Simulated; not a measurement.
# States layer by layer in Zr₂CCl₂ MXene bilayer

The density of states of Zr₂CCl₂ MXene bilayer, projected onto the atoms of each layer (PBE-D3(BJ), 18 × 18 k-points in the plane). Symbols along the top name the layers, the dashed line is the Fermi level. The brightest or darkest 1 % of values share one colour.

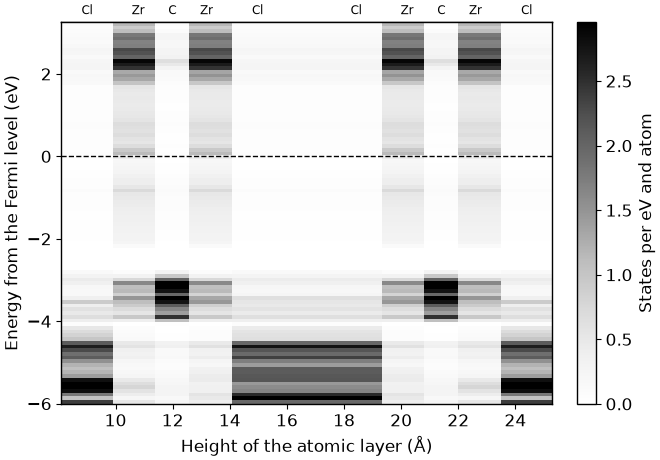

Within 1 eV of the Fermi level the Zr layers at 10.8, 13.2, 20.2 and 22.6 Å have the most states, 0.54 per eV and atom, and several layers, among them the Cl one at 15.0 Å, the fewest, 0.05. Only some of the empty bands were computed, so the map stops below the last of them and may lack states near its top. Whether such a sheet can be made isn't tested here.

Cost of the run (SCF, bands and DOS, PBE-D3(BJ), Zr2CCl2, 10 atoms, k-mesh 18×18×1, cutoff 420 eV): 26 s of wall time on 8 threads of AMD EPYC 7R32 (Zen 2), shared host.
